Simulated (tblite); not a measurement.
# Geometry relaxation, with input and output: C₄H₁₀AsOSi (part 1 of 4)

C₄H₁₀AsOSi, multiplicity 2, computed with GFN2-xTB geometry optimisation, gas phase (tblite 0.8.0).

It belongs to a series of runs on one base structure; here: H removed from sp3 C.

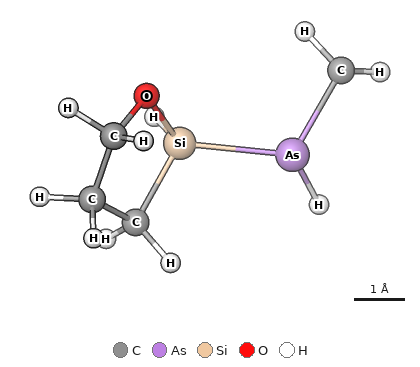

Figure 1. The structure as given in the input (ball-and-stick view, seen at a tilt).

### Key numbers

- outcome: converged
- total energy: −593.0523 eV
- hardware: 1 CPU thread, shared host
- wall time: 0.7 s
- peak memory: 0.18 GiB

### Input file
```
{"job": {"kind": "relax", "xc": "GFN2-xTB", "basis": "xTB"}, "charge": 0, "multiplicity": 2}
C      3.650300     0.228000     0.913700
As     2.092000    -0.925300     0.593800
Si     0.315100     0.163500    -0.327300
C     -1.223700    -0.902400    -0.366600
C     -2.195500    -0.034200     0.349300
C     -1.549700     1.015500     1.138600
O     -0.338600     1.413100     0.629600
H      4.581900    -0.181000     0.516000
H      3.462400     1.200600     0.417600
H      2.556100    -2.152000    -0.271000
H      0.585700     0.730800    -1.655800
H     -1.520200    -1.055600    -1.418100
H     -1.062400    -1.896100     0.099700
H     -2.781100    -0.685000     1.032900
H     -2.919000     0.390800    -0.373700
H     -2.211500     1.920600     1.127300
H     -1.448800     0.780800     2.233500
```

The first line tells a small driver script what to run in tblite; the rest is the geometry in Å.

Command:
```bash
OMP_NUM_THREADS=1 python <driver script> task.json out
```

### Output
```
step      E/eV     max force
  0    -591.73186    3.125
  1    -592.13234    2.024
  2    -592.31541    1.504
  3    -592.51964    1.265
  4    -592.68327    1.118
  5    -592.77352    0.653
  6    -592.80561    0.502
  7    -592.85097    0.551
  8    -592.87015    0.482
  9    -592.89016    0.277
 10    -592.90052    0.205
 11    -592.90819    0.275
 12    -592.91518    0.284
 13    -592.92119    0.205
 14    -592.92697    0.211
 15    -592.93277    0.207
 16    -592.93685    0.183
 17    -592.94025    0.156
 18    -592.94370    0.177
 19    -592.94698    0.204
 20    -592.95067    0.189
 21    -592.95459    0.161
 22    -592.95869    0.168
 23    -592.96330    0.205
 24    -592.96846    0.202
 25    -592.97349    0.177
 26    -592.97823    0.179
 27    -592.98275    0.173
 28    -592.98700    0.236
 29    -592.99129    0.202
 30    -592.99573    0.220
 31    -592.99923    0.328
 32    -593.00393    0.259
 33    -593.00790    0.211
 34    -593.01147    0.197
 35    -593.01314    0.161
 36    -593.01482    0.107
 37    -593.01774    0.108
 38    -593.01914    0.106
 39    -593.02075    0.085
 40    -593.02163    0.096
 41    -593.02251    0.072
 42    -593.02362    0.099
 43    -593.02484    0.101
 44    -593.02601    0.071
 45    -593.02686    0.069
 46    -593.02788    0.069
 47    -593.02867    0.088
 48    -593.02930    0.074
 49    -593.02980    0.050
 50    -593.03034    0.055
 51    -593.03091    0.078
 52    -593.03146    0.074
 53    -593.03200    0.051
 54    -593.03256    0.050
 55    -593.03315    0.059
 56    -593.03375    0.075
 57    -593.03435    0.063
 58    -593.03495    0.074
 59    -593.03557    0.076
 60    -593.03628    0.070
 61    -593.03718    0.084
 62    -593.03830    0.081
 63    -593.03957    0.077
 64    -593.04079    0.072
 65    -593.04174    0.065
 66    -593.04248    0.053
 67    -593.04318    0.052
 68    -593.04378    0.071
 69    -593.04429    0.056
 70    -593.04473    0.051
 71    -593.04522    0.048
 72    -593.04567    0.057
 73    -593.04623    0.048
 74    -593.04658    0.047
 75    -593.04680    0.044
 76    -593.04698    0.035
 77    -593.04725    0.037
 78    -593.04757    0.042
 79    -593.04785    0.047
 80    -593.04818    0.050
 81    -593.04858    0.054
 82    -593.04909    0.049
 83    -593.04960    0.053
 84    -593.04999    0.043
 85    -593.05026    0.043
 86    -593.05048    0.040
 87    -593.05073    0.040
 88    -593.05096    0.033
 89    -593.05113    0.027
 90    -593.05124    0.021
 91    -593.05134    0.019
 92    -593.05143    0.025
 93    -593.05152    0.033
 94    -593.05160    0.018
 95    -593.05166    0.022
 96    -593.05171    0.021
 97    -593.05174    0.014
 98    -593.05178    0.015
 99    -593.05182    0.016
100    -593.05186    0.018
101    -593.05190    0.014
102    -593.05194    0.012
103    -593.05197    0.013
104    -593.05202    0.020
105    -593.05208    0.023
106    -593.05215    0.020
107    -593.05220    0.017
108    -593.05223    0.015
109    -593.05226    0.015
110    -593.05227    0.010
```

### Trajectory as extended XYZ (Å, eV, eV/Å), 47 of the 111 frames kept, from step=0 to step=110
```
17
Properties=species:S:1:pos:R:3:forces:R:3 step=0 energy=-591.73186
C     3.6503    0.2280    0.9137   -1.1500  -0.3680  -2.1850
As    2.0920   -0.9253    0.5938    1.3190  -0.1780   1.4750
Si    0.3151    0.1635   -0.3273    0.2740   1.5460  -0.0550
C    -1.2237   -0.9024   -0.3666    0.8920  -0.9590  -0.9410
C    -2.1955   -0.0342    0.3493   -2.5690  -1.7790  -0.0290
C    -1.5497    1.0155    1.1386   -0.6710   2.2790   1.8510
O    -0.3386    1.4131    0.6296    1.6180  -1.4120  -1.1920
H     4.5819   -0.1810    0.5160   -0.0680  -0.1090   0.4890
H     3.4624    1.2006    0.4176    0.0710  -0.2390   0.8620
H     2.5561   -2.1520   -0.2710   -0.1740   0.7870   0.0570
H     0.5857    0.7308   -1.6558   -0.0950   0.2460  -0.0340
H    -1.5202   -1.0556   -1.4181    0.0040  -0.2200   0.5080
H    -1.0624   -1.8961    0.0997   -0.2330   0.5280  -0.2200
H    -2.7811   -0.6850    1.0329   -0.1030   0.4120  -0.2490
H    -2.9190    0.3908   -0.3737    0.3730  -0.0430   0.2920
H    -2.2115    1.9206    1.1273    0.3470  -0.2790   0.0740
H    -1.4488    0.7808    2.2335    0.1630  -0.2110  -0.7030
17
Properties=species:S:1:pos:R:3:forces:R:3 step=2 energy=-592.31541
C     3.6150    0.2090    0.8383   -0.2710  -0.4830  -1.3980
As    2.1293   -0.9318    0.6452   -0.0650  -0.2830   0.9490
Si    0.3288    0.2019   -0.3316    0.5760  -0.3930  -0.3030
C    -1.2028   -0.9177   -0.3853    0.0050   0.4120   0.1750
C    -2.2432   -0.0699    0.3515    0.4480   0.2020   0.0970
C    -1.5641    1.0577    1.1692    0.1700  -0.5190  -0.5860
O    -0.3020    1.3721    0.6034   -0.3150  -0.0680   0.4120
H     4.5794   -0.1844    0.5337    0.0350  -0.0770   0.3410
H     3.4636    1.1997    0.4453   -0.0440   0.3910   0.4350
H     2.5506   -2.1232   -0.2693   -0.0650   0.6400   0.0190
H     0.5832    0.7411   -1.6596    0.0080   0.3200  -0.2490
H    -1.5211   -1.0657   -1.4084   -0.0520  -0.2790  -0.1050
H    -1.0680   -1.8841    0.0937    0.0350  -0.0260  -0.0300
H    -2.7955   -0.6826    1.0344   -0.5730  -0.2860   0.2830
H    -2.9130    0.3906   -0.3687   -0.1040  -0.0120  -0.0360
H    -2.2055    1.9252    1.1300    0.0060   0.5410   0.0280
H    -1.4415    0.7742    2.2176    0.2060  -0.0820  -0.0300
17
Properties=species:S:1:pos:R:3:forces:R:3 step=5 energy=-592.77352
C     3.5645    0.1590    0.5613    0.2310   0.2610  -0.3820
As    2.1286   -0.9890    0.8195   -0.3920   0.2220  -0.3200
Si    0.4015    0.1898   -0.3587   -0.4270  -0.4120   0.2720
C    -1.1862   -0.8978   -0.3895   -0.3040  -0.1410   0.0830
C    -2.2559   -0.0872    0.3662    0.0820   0.2070  -0.1120
C    -1.5680    1.0519    1.1473    0.1620  -0.1500   0.0590
O    -0.2883    1.3191    0.6160    0.0140   0.1950  -0.0330
H     4.5853   -0.1997    0.5969   -0.1000   0.0320   0.0190
H     3.4595    1.2386    0.5420   -0.0220  -0.2270   0.2700
H     2.5338   -2.0070   -0.2617   -0.1530   0.1640   0.2010
H     0.5846    0.7965   -1.6960    0.1090   0.0380   0.1760
H    -1.5261   -1.1091   -1.4037    0.0220   0.0580   0.0490
H    -1.0645   -1.8702    0.0842    0.2040  -0.0370   0.1110
H    -2.8676   -0.7008    1.0530    0.3340   0.2490  -0.3690
H    -2.9176    0.3831   -0.3634   -0.0750  -0.1220   0.0120
H    -2.1799    1.9772    1.1348    0.4080  -0.3560  -0.0810
H    -1.4106    0.7577    2.1915   -0.0940   0.0200   0.0470
17
Properties=species:S:1:pos:R:3:forces:R:3 step=7 energy=-592.85097
C     3.5697    0.1642    0.5076   -0.2840  -0.1580  -0.1470
As    2.1020   -0.9784    0.8156    0.2160   0.4390  -0.2530
Si    0.3823    0.1617   -0.3461   -0.1600   0.2360  -0.0770
C    -1.2035   -0.9038   -0.3836    0.0910  -0.1860  -0.0710
C    -2.2488   -0.0749    0.3602   -0.0860  -0.0960  -0.1290
C    -1.5560    1.0395    1.1460    0.1450   0.1170   0.1170
O    -0.2867    1.3260    0.6161    0.2370  -0.1810  -0.1870
H     4.5830   -0.2002    0.6045   -0.0670   0.0070  -0.0190
H     3.4573    1.2352    0.5704    0.0000  -0.0100   0.2080
H     2.5212   -1.9839   -0.2477   -0.1890   0.0340   0.1150
H     0.5920    0.8037   -1.6854    0.0360  -0.1320   0.4100
H    -1.5261   -1.1105   -1.4012   -0.0590  -0.0210   0.0060
H    -1.0509   -1.8721    0.0914    0.0080  -0.0360   0.1110
H    -2.8544   -0.6876    1.0322    0.0710   0.0430  -0.0250
H    -2.9241    0.3756   -0.3636   -0.0440   0.0760  -0.0940
H    -2.1508    1.9612    1.1298    0.1080  -0.0410  -0.0410
H    -1.4133    0.7564    2.1935   -0.0210  -0.0910   0.0770
17
Properties=species:S:1:pos:R:3:forces:R:3 step=10 energy=-592.90052
C     3.5586    0.1650    0.4478    0.0820   0.1830   0.0010
As    2.0940   -0.9347    0.7958    0.0170   0.0940  -0.0010
Si    0.3634    0.1542   -0.3482    0.1650  -0.0380  -0.0500
C    -1.2075   -0.9203   -0.3852    0.0760   0.0290  -0.0390
C    -2.2451   -0.0713    0.3463    0.0310  -0.0340   0.0320
C    -1.5353    1.0335    1.1480   -0.0640  -0.0300  -0.0680
O    -0.2700    1.3178    0.6093   -0.0130  -0.0410   0.1470
H     4.5689   -0.1999    0.6074   -0.1440  -0.0090  -0.1030
H     3.4558    1.2289    0.6147    0.0160   0.0040   0.1190
H     2.4915   -1.9641   -0.2279   -0.1620  -0.1250   0.0000
H     0.6020    0.8004   -1.6443    0.0590   0.0520  -0.0570
H    -1.5326   -1.1186   -1.4008   -0.0480  -0.1530  -0.0340
H    -1.0417   -1.8782    0.1076   -0.0890  -0.0170   0.0330
H    -2.8443   -0.6777    1.0193   -0.0940  -0.0630   0.1110
H    -2.9307    0.3785   -0.3732    0.1190   0.0830  -0.0350
H    -2.1204    1.9531    1.1229   -0.0240   0.1420   0.0140
H    -1.4138    0.7455    2.2001    0.0730  -0.0770  -0.0710
17
Properties=species:S:1:pos:R:3:forces:R:3 step=12 energy=-592.91518
C     3.5568    0.1767    0.4270    0.0240   0.0920  -0.0020
As    2.0977   -0.9136    0.7922   -0.0780  -0.0880   0.0240
Si    0.3706    0.1541   -0.3536   -0.0310  -0.1180   0.1110
C    -1.2011   -0.9246   -0.3898   -0.1080   0.0090   0.0390
C    -2.2447   -0.0754    0.3441    0.0190   0.0410   0.0290
C    -1.5340    1.0325    1.1456   -0.0470  -0.0370  -0.0060
O    -0.2628    1.3080    0.6157   -0.0350   0.0010   0.0990
H     4.5540   -0.2007    0.6010    0.0740  -0.0420  -0.1090
H     3.4569    1.2276    0.6385    0.0200   0.2020   0.1110
H     2.4694   -1.9663   -0.2216   -0.1310  -0.0870   0.0270
H     0.6093    0.8033   -1.6356    0.0820   0.1330  -0.2370
H    -1.5384   -1.1334   -1.4024    0.0180  -0.1110   0.0440
H    -1.0464   -1.8806    0.1146   -0.0290   0.0330  -0.0190
H    -2.8497   -0.6798    1.0245    0.0260   0.0470  -0.0730
H    -2.9233    0.3862   -0.3788    0.1350  -0.0180   0.0310
H    -2.1134    1.9622    1.1221    0.0520  -0.0380   0.0200
H    -1.4081    0.7356    2.1962    0.0100  -0.0180  -0.0880
17
Properties=species:S:1:pos:R:3:forces:R:3 step=14 energy=-592.92697
C     3.5561    0.1941    0.4084   -0.0830  -0.0350   0.0570
As    2.0978   -0.8989    0.7901    0.0010  -0.1150   0.0460
Si    0.3741    0.1487   -0.3534   -0.1550   0.0630  -0.0610
C    -1.2019   -0.9283   -0.3915   -0.0950  -0.0230   0.0550
C    -2.2429   -0.0765    0.3434   -0.0060   0.0390  -0.0160
C    -1.5344    1.0295    1.1433    0.0540   0.0040   0.0550
O    -0.2575    1.2985    0.6262    0.0340  -0.0270  -0.0410
H     4.5437   -0.2034    0.5883    0.1410  -0.0020  -0.1250
H     3.4593    1.2355    0.6665    0.0400   0.1910   0.0790
H     2.4411   -1.9725   -0.2138   -0.0830  -0.0350   0.0350
H     0.6206    0.8130   -1.6395    0.0280   0.0290  -0.0610
H    -1.5425   -1.1532   -1.4011    0.0340  -0.0410   0.0770
H    -1.0521   -1.8809    0.1201    0.0140   0.0190  -0.0020
H    -2.8529   -0.6785    1.0243    0.0480   0.0820  -0.1330
H    -2.9094    0.3920   -0.3826    0.0380  -0.0240  -0.0090
H    -2.1036    1.9676    1.1225    0.0440  -0.1200   0.0210
H    -1.4028    0.7254    2.1883   -0.0550  -0.0040   0.0230
17
Properties=species:S:1:pos:R:3:forces:R:3 step=17 energy=-592.94025
C     3.5523    0.2132    0.4145   -0.0150  -0.0530   0.0410
As    2.0957   -0.8916    0.7849   -0.0580   0.0090   0.0900
Si    0.3616    0.1491   -0.3634    0.0980  -0.0010  -0.1000
C    -1.2096   -0.9344   -0.3877    0.0960   0.0000  -0.0170
C    -2.2385   -0.0713    0.3393    0.0030   0.0070  -0.0380
C    -1.5273    1.0243    1.1460    0.0390  -0.0270   0.0090
O    -0.2499    1.2908    0.6329    0.0180   0.0130  -0.0410
H     4.5447   -0.2021    0.5544   -0.0080   0.1010  -0.1180
H     3.4677    1.2565    0.6982    0.0400  -0.0870   0.0320
H     2.4043   -1.9899   -0.2031    0.0220   0.0360   0.0000
H     0.6339    0.8217   -1.6462   -0.0460  -0.0200   0.0200
H    -1.5444   -1.1762   -1.3928   -0.0330  -0.0090   0.0000
H    -1.0563   -1.8817    0.1287    0.0370  -0.0130   0.0710
H    -2.8512   -0.6692    1.0112   -0.1030  -0.0020   0.0000
H    -2.8927    0.3987   -0.3910   -0.0490   0.0580  -0.0750
H    -2.0922    1.9598    1.1256   -0.0270   0.0080   0.0330
H    -1.4050    0.7144    2.1879   -0.0150  -0.0200   0.0910
17
Properties=species:S:1:pos:R:3:forces:R:3 step=19 energy=-592.94698
C     3.5471    0.2180    0.4208    0.0220   0.0130   0.0450
As    2.0907   -0.8898    0.7928   -0.0530   0.0530   0.0130
Si    0.3620    0.1509   -0.3775    0.1010  -0.0890   0.1230
C    -1.2064   -0.9379   -0.3866    0.0150  -0.0030  -0.0120
C    -2.2371   -0.0682    0.3340   -0.0060  -0.0070  -0.0170
C    -1.5202    1.0202    1.1494   -0.0460  -0.0280  -0.0130
O    -0.2436    1.2861    0.6320   -0.0450   0.0060   0.0000
H     4.5465   -0.1928    0.5246   -0.0560   0.0710  -0.1050
H     3.4760    1.2621    0.7190   -0.0040  -0.2040   0.0040
H     2.3860   -1.9954   -0.1969    0.0590   0.0810   0.0290
H     0.6371    0.8258   -1.6505   -0.0380   0.0250  -0.0730
H    -1.5477   -1.1901   -1.3869   -0.0220  -0.0090  -0.0120
H    -1.0551   -1.8822    0.1390    0.0580   0.0410   0.0560
H    -2.8594   -0.6634    1.0025   -0.0670   0.0230  -0.0390
H    -2.8870    0.4068   -0.4016    0.0340   0.0290  -0.0060
H    -2.0882    1.9552    1.1308    0.0120   0.0030   0.0380
H    -1.4077    0.7067    2.1949    0.0370  -0.0050  -0.0320
17
Properties=species:S:1:pos:R:3:forces:R:3 step=22 energy=-592.95869
C     3.5360    0.2208    0.4264    0.0010  -0.0230   0.0030
As    2.0779   -0.8803    0.8131    0.0990  -0.0210  -0.0240
Si    0.3728    0.1453   -0.3872   -0.1410   0.0630   0.0660
C    -1.2005   -0.9444   -0.3855   -0.0790   0.0110   0.0300
C    -2.2358   -0.0644    0.3220   -0.0100  -0.0040   0.0120
C    -1.5135    1.0091    1.1526   -0.0550   0.0170  -0.0250
O    -0.2384    1.2758    0.6293   -0.0520  -0.0070   0.0260
H     4.5441   -0.1692    0.4573   -0.0020  -0.0980  -0.0840
H     3.4877    1.2483    0.7629   -0.0880   0.0060   0.0410
H     2.3630   -1.9863   -0.1794    0.0800   0.0700   0.0520
H     0.6358    0.8353   -1.6639   -0.0470  -0.0550   0.0450
H    -1.5555   -1.2173   -1.3771    0.0500  -0.0190   0.0270
H    -1.0429   -1.8754    0.1657    0.0330   0.0740   0.0000
H    -2.8846   -0.6489    0.9785    0.0130   0.0220  -0.0770
H    -2.8707    0.4249   -0.4212    0.1180  -0.0020   0.0210
H    -2.0769    1.9478    1.1459    0.0100  -0.0010   0.0200
H    -1.4054    0.6909    2.2001    0.0700  -0.0340  -0.1340
17
Properties=species:S:1:pos:R:3:forces:R:3 step=24 energy=-592.96846
C     3.5272    0.2243    0.4309    0.0600  -0.0110  -0.0430
As    2.0725   -0.8689    0.8285    0.0570  -0.0530   0.0300
Si    0.3716    0.1427   -0.3891   -0.1380   0.1010  -0.0930
C    -1.2017   -0.9501   -0.3817    0.0130   0.0240   0.0330
C    -2.2345   -0.0605    0.3107   -0.0150   0.0250  -0.0020
C    -1.5121    0.9985    1.1524    0.0130   0.0460   0.0020
O    -0.2385    1.2661    0.6311    0.0120   0.0840   0.0040
H     4.5384   -0.1550    0.3809   -0.0410  -0.1260  -0.0610
H     3.4907    1.2333    0.8129   -0.0600   0.1140   0.0610
H     2.3461   -1.9713   -0.1563    0.1130  -0.0250  -0.0160
H     0.6309    0.8396   -1.6720   -0.0650  -0.1180   0.1500
H    -1.5593   -1.2476   -1.3653    0.0680  -0.0210   0.0420
H    -1.0277   -1.8622    0.1938   -0.0160   0.0140  -0.0010
H    -2.9088   -0.6327    0.9479   -0.0120  -0.0350  -0.0090
H    -2.8422    0.4440   -0.4398    0.0450   0.0380  -0.0800
H    -2.0640    1.9414    1.1625   -0.0720   0.0360   0.0020
H    -1.3954    0.6705    2.1921    0.0380  -0.0930  -0.0190
17
Properties=species:S:1:pos:R:3:forces:R:3 step=26 energy=-592.97823
C     3.5246    0.2260    0.4416    0.0270   0.0300  -0.0690
As    2.0716   -0.8620    0.8427   -0.0560  -0.0150   0.0230
Si    0.3615    0.1463   -0.3916    0.0550  -0.0200  -0.0150
C    -1.2026   -0.9533   -0.3753    0.0670   0.0200   0.0330
C    -2.2350   -0.0548    0.2998   -0.0130   0.0590  -0.0290
C    -1.5125    0.9921    1.1525    0.0380   0.0360   0.0390
O    -0.2409    1.2656    0.6325    0.0240   0.1520  -0.0340
H     4.5290   -0.1497    0.3005   -0.0940  -0.0560  -0.0040
H     3.4884    1.2214    0.8595    0.0590   0.0870   0.0370
H     2.3451   -1.9589   -0.1362    0.1190  -0.1060  -0.0820
H     0.6185    0.8337   -1.6714   -0.0470  -0.0560   0.0530
H    -1.5571   -1.2758   -1.3512    0.0540  -0.0230   0.0290
H    -1.0129   -1.8467    0.2209   -0.0580  -0.0520   0.0280
H    -2.9330   -0.6191    0.9165   -0.0270  -0.0270   0.0220
H    -2.8102    0.4652   -0.4628   -0.0280   0.0490  -0.1280
H    -2.0593    1.9371    1.1800   -0.1050   0.0220   0.0170
H    -1.3822    0.6449    2.1816   -0.0150  -0.0990   0.0790
17
Properties=species:S:1:pos:R:3:forces:R:3 step=29 energy=-592.99129
C     3.5247    0.2253    0.4580   -0.1020   0.0610  -0.0490
As    2.0714   -0.8690    0.8529    0.0150  -0.0240  -0.0880
Si    0.3570    0.1524   -0.3843    0.1100  -0.0310   0.1660
C    -1.1978   -0.9503   -0.3630   -0.0040  -0.0370   0.0350
C    -2.2388   -0.0425    0.2891    0.0230   0.0120  -0.0350
C    -1.5147    0.9953    1.1575   -0.0350  -0.0240  -0.0090
O    -0.2483    1.2900    0.6258   -0.0730  -0.0100  -0.0430
H     4.5119   -0.1576    0.2377   -0.1010   0.0420   0.0620
H     3.4923    1.2202    0.8855    0.1530  -0.0520  -0.0170
H     2.3807   -1.9617   -0.1345    0.0220  -0.0030  -0.0080
H     0.5947    0.8159   -1.6678    0.0140   0.0450  -0.0970
H    -1.5420   -1.2931   -1.3355    0.0390   0.0040   0.0110
H    -1.0085   -1.8375    0.2435   -0.0770  -0.0260   0.0660
H    -2.9532   -0.6103    0.8915    0.0320   0.1120  -0.0620
H    -2.7862    0.4856   -0.4940    0.0070  -0.0220   0.0180
H    -2.0776    1.9341    1.1997    0.0080  -0.0710   0.0870
H    -1.3726    0.6151    2.1776   -0.0320   0.0240  -0.0350
17
Properties=species:S:1:pos:R:3:forces:R:3 step=31 energy=-592.99923
C     3.5111    0.2343    0.4585    0.1470  -0.0080  -0.0810
As    2.0696   -0.8731    0.8564    0.1100  -0.0730  -0.0330
Si    0.3649    0.1529   -0.3688   -0.1020   0.0820  -0.0500
C    -1.1919   -0.9526   -0.3496   -0.0120  -0.0530   0.0180
C    -2.2384   -0.0301    0.2751    0.0200  -0.0550  -0.0250
C    -1.5159    0.9937    1.1609   -0.0660  -0.0420  -0.0580
O    -0.2574    1.3078    0.6170   -0.0610  -0.1160   0.0000
H     4.4886   -0.1595    0.1859   -0.2620   0.1470   0.1310
H     3.5126    1.2174    0.9163    0.1200  -0.1080  -0.0510
H     2.4033   -1.9650   -0.1319   -0.0440   0.0750   0.0160
H     0.5790    0.8073   -1.6716    0.0280  -0.0180   0.0460
H    -1.5276   -1.3129   -1.3205    0.0620   0.0390   0.0410
H    -1.0128   -1.8341    0.2720   -0.0860   0.0460   0.0500
H    -2.9699   -0.5918    0.8642    0.0310   0.1380  -0.0830
H    -2.7652    0.5034   -0.5227    0.0750  -0.0580   0.1040
H    -2.0889    1.9256    1.2244    0.0490  -0.0710   0.0990
H    -1.3680    0.5887    2.1739   -0.0090   0.0740  -0.1250
```

Hardware used: one thread of Arm Neoverse V2. The machine was shared with other jobs.
